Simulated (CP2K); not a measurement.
**O2F (SMILES [O]OF) at UPBE/TZV2P-MOLOPT-PBE-GTH (core potential)**

What is the energy change on altering one bond length of O2F at UPBE/TZV2P-MOLOPT-PBE-GTH (core potential)? 

The results are computed with CP2K 2026.2.

2 further runs of the same task are left out: 1 that didn't finish, 1 set aside as unsound or not needed.

### 1 Starting point

O2F has 3 atoms, charge 0, and is taken as a doublet. SMILES: `[O]OF`. Geometry: relaxed at PBE0-D4/def2-TZVP.

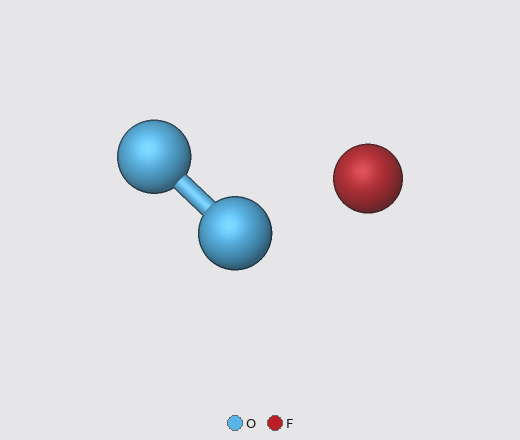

Viewed from a chosen angle; oxygen blue, fluorine red.

### 2 A single-point energy at UPBE/TZV2P-MOLOPT-PBE-GTH (core potential)

The input, mol.inp:

```
&GLOBAL
  PROJECT mol
  RUN_TYPE ENERGY
  PRINT_LEVEL MEDIUM
&END GLOBAL

&FORCE_EVAL
  METHOD QS
  &DFT
    BASIS_SET_FILE_NAME BASIS_MOLOPT_UZH
    POTENTIAL_FILE_NAME POTENTIAL_UZH
    CHARGE 0
    MULTIPLICITY 2
    UKS T
    &QS
      METHOD GPW
      EPS_DEFAULT 1.0E-10
    &END QS
    &MGRID
      CUTOFF 400
      REL_CUTOFF 50
      NGRIDS 4
    &END MGRID
    &POISSON
      PERIODIC NONE
      POISSON_SOLVER MULTIPOLE
    &END POISSON
    &SCF
      SCF_GUESS ATOMIC
      EPS_SCF 1.0E-06
      MAX_SCF 30
      &OT ON
        MINIMIZER DIIS
        PRECONDITIONER FULL_SINGLE_INVERSE
      &END OT
      &OUTER_SCF
        EPS_SCF 1.0E-06
        MAX_SCF 8
      &END OUTER_SCF
    &END SCF
    &XC
      &XC_FUNCTIONAL PBE
      &END XC_FUNCTIONAL
    &END XC
    &PRINT
      &MOMENTS
        PERIODIC F
        REFERENCE COM
        MAX_MOMENT 1
      &END MOMENTS
      &MO_CUBES
        NLUMO 3
        NHOMO -1
        WRITE_CUBE F
      &END MO_CUBES
      &HIRSHFELD OFF
      &END HIRSHFELD
    &END PRINT
  &END DFT
  &SUBSYS
    &CELL
      ABC [angstrom] 9 7.8 8.1
      PERIODIC NONE
    &END CELL
    &COORD
      O      0.933400    -0.295440     0.482240
      O      0.133270     0.497870     0.127930
      F     -1.066650    -0.202430    -0.610160
    &END COORD
    &TOPOLOGY
      &CENTER_COORDINATES
      &END CENTER_COORDINATES
    &END TOPOLOGY
    &KIND O
      BASIS_SET TZV2P-MOLOPT-PBE-GTH-q6
      POTENTIAL GTH-PBE-q6
    &END KIND
    &KIND F
      BASIS_SET TZV2P-MOLOPT-PBE-GTH-q7
      POTENTIAL GTH-PBE-q7
    &END KIND
  &END SUBSYS
&END FORCE_EVAL
```

On the command line:

```console
$ OMP_NUM_THREADS=1 cp2k.psmp -i mol.inp > mol.out 2>&1
```

Output, shortened:

```text
CP2K| version string:                                       CP2K version 2026.2
[...]
 GLOBAL| Method name                                                        CP2K
[...]
 GLOBAL| Run type                                                         ENERGY
[...]
 DFT| Spin unrestricted (spin-polarized) Kohn-Sham calculation               UKS
 DFT| Multiplicity                                                             2
[...]
 DFT| Charge                                                                   0
[...]
 FUNCTIONAL| PBE:
 QS| Method:                                                                 GPW
[...]
 QS| Density cutoff [a.u.]:                                                200.0
[...]
 QS| Relative density cutoff [a.u.]:                                        25.0
[...]
                             - Atoms:                                          3
[...]
                             - Spherical basis functions:                     87
[...]
 Number of electrons:                                                         10
[...]
     1 OT DIIS     0.80E-01    0.9     0.08605530       -54.3969299692 -5.44E+01
[...]
    17 OT DIIS     0.80E-01    0.9     0.00000088       -56.0930024669 -5.14E-10
  *** SCF run converged in    17 steps ***
[...]
  Overlap energy of the core charge distribution:               0.00000000173278
  Self energy of the core charge distribution:               -147.43661427903746
  Core Hamiltonian energy:                                     41.34088489579555
  Hartree energy:                                              61.44748433592198
  Exchange-correlation energy:                                -11.44475742135071
  Total energy:                                               -56.09300246693784
[...]
                     Mulliken Population Analysis
 #  Atom  Element  Kind  Atomic population (alpha,beta) Net charge  Spin moment
       1     O        1         3.308685     2.724696    -0.033382     0.583989
       2     O        1         3.063223     2.648045     0.288732     0.415178
       3     F        2         3.628092     3.627259    -0.255351     0.000833
 # Total charge and spin       10.000000     9.000000     0.000000     1.000000
[...]
  Dipole moment [Debye]
    X=  0.1238451E+01 Y=  0.5511917E+00 Z=  0.7453375E+00  Total=      1.5469649
[...]
 HOMO - LUMO gap [eV] :    3.632199
 ENERGY| Total FORCE_EVAL ( QS ) energy [hartree]            -56.093002466937840
[...]
```

Wall time 44 s (1 thread of Arm Neoverse V2, shared host); peak memory 0.66 GiB.

### 3 The distorted shape

The input, molecule.inp:

```
&GLOBAL
   PROJECT molecule
   RUN_TYPE ENERGY
   PRINT_LEVEL MEDIUM
&END GLOBAL

&FORCE_EVAL
   METHOD QUICKSTEP
   &DFT
      BASIS_SET_FILE_NAME BASIS_MOLOPT_UZH
      POTENTIAL_FILE_NAME POTENTIAL_UZH
      CHARGE 0
      MULTIPLICITY 2
      UKS T
      &QS
         METHOD GPW
         EPS_DEFAULT 1.0E-10
      &END QS
      &MGRID
         CUTOFF 400
         REL_CUTOFF 50
         NGRIDS 4
      &END MGRID
      ! isolated system
      &POISSON
         PERIODIC NONE
         POISSON_SOLVER MULTIPOLE
      &END POISSON
      &SCF
         SCF_GUESS ATOMIC
         EPS_SCF 1.0E-06
         MAX_SCF 30
         &OT ON
            MINIMIZER DIIS
            PRECONDITIONER FULL_ALL
         &END OT
         &OUTER_SCF
            EPS_SCF 1.0E-06
            MAX_SCF 8
         &END OUTER_SCF
      &END SCF
      ! functional
      &XC
         &XC_FUNCTIONAL PBE
         &END XC_FUNCTIONAL
      &END XC
      &PRINT
         &MOMENTS
            PERIODIC F
            REFERENCE COM
            MAX_MOMENT 1
         &END MOMENTS
         &MO_CUBES
            NLUMO 3
            NHOMO -1
            WRITE_CUBE F
         &END MO_CUBES
         &HIRSHFELD OFF
         &END HIRSHFELD
      &END PRINT
   &END DFT
   &SUBSYS
      &CELL
         ABC [angstrom] 9.1 7.9 8.1
         PERIODIC NONE
      &END CELL
      &COORD
         O      1.053414    -0.414432     0.535384
         O      0.133270     0.497870     0.127930
         F     -1.066650    -0.202430    -0.610160
      &END COORD
      &TOPOLOGY
         &CENTER_COORDINATES
         &END CENTER_COORDINATES
      &END TOPOLOGY
      &KIND O
         BASIS_SET TZV2P-MOLOPT-PBE-GTH-q6
         POTENTIAL GTH-PBE-q6
      &END KIND
      &KIND F
         BASIS_SET TZV2P-MOLOPT-PBE-GTH-q7
         POTENTIAL GTH-PBE-q7
      &END KIND
   &END SUBSYS
&END FORCE_EVAL
```

On the command line:

```console
$ OMP_NUM_THREADS=1 cp2k.psmp -i molecule.inp -o molecule.out
```

Output, shortened:

```text
CP2K| version string:                                       CP2K version 2026.2
[...]
 GLOBAL| Method name                                                        CP2K
[...]
 GLOBAL| Run type                                                         ENERGY
[...]
 DFT| Spin unrestricted (spin-polarized) Kohn-Sham calculation               UKS
 DFT| Multiplicity                                                             2
[...]
 DFT| Charge                                                                   0
[...]
 FUNCTIONAL| PBE:
 QS| Method:                                                                 GPW
[...]
 QS| Density cutoff [a.u.]:                                                200.0
[...]
 QS| Relative density cutoff [a.u.]:                                        25.0
[...]
                             - Atoms:                                          3
[...]
                             - Spherical basis functions:                     87
[...]
 Number of electrons:                                                         10
[...]
     1 OT DIIS     0.15E+00    0.8     0.08965021       -54.6593998395 -5.47E+01
[...]
     9 OT DIIS     0.15E+00    0.9     0.00000076       -56.0797561280 -5.86E-10
  *** SCF run converged in     9 steps ***
[...]
  Overlap energy of the core charge distribution:               0.00000000000159
  Self energy of the core charge distribution:               -147.43661427903746
  Core Hamiltonian energy:                                     40.81606193424452
  Hartree energy:                                              61.85233199650609
  Exchange-correlation energy:                                -11.31153577974210
  Total energy:                                               -56.07975612802736
[...]
                     Mulliken Population Analysis
 #  Atom  Element  Kind  Atomic population (alpha,beta) Net charge  Spin moment
       1     O        1         3.340949     2.704783    -0.045731     0.636166
       2     O        1         3.066876     2.699723     0.233401     0.367153
       3     F        2         3.592175     3.595495    -0.187670    -0.003319
 # Total charge and spin       10.000000     9.000000     0.000000     1.000000
[...]
  Dipole moment [Debye]
    X=  0.7555503E+00 Y=  0.4303973E+00 Z=  0.4648814E+00  Total=      0.9860086
[...]
 HOMO - LUMO gap [eV] :    2.816485
 ENERGY| Total FORCE_EVAL ( QS ) energy [hartree]            -56.079756128027363
[...]
```

Wall time 38 s (1 thread of Arm Neoverse V2, shared host); peak memory 0.66 GiB.

### 4 Summary of results

Level: UPBE/TZV2P-MOLOPT-PBE-GTH (core potential).

| quantity | value |
| --- | --- |
| first shape: total energy | -56.09300 Eh |
| first shape: dipole moment | 1.55 D |
| first shape: HOMO energy (highest over α and β) | -7.46 eV |
| first shape: LUMO energy (lowest over α and β) | -5.43 eV |
| first shape: ⟨S²⟩ | 0.755 |
| distorted shape: total energy | -56.07976 Eh |
| distorted shape: dipole moment | 0.99 D |
| distorted shape: HOMO energy (highest over α and β) | -8.29 eV |
| distorted shape: LUMO energy (lowest over α and β) | -6.31 eV |
| distorted shape: ⟨S²⟩ | 0.757 |
| energy change with the O1–O2 bond stretched from 1.181 to 1.358 Å | 0.360 eV |

**Reading.** With the O1–O2 bond stretched from 1.181 to 1.358 Å the energy rises by 0.36 eV (8.3 kcal/mol). The first shape isn't relaxed at this level, so the change isn't measured from a minimum.
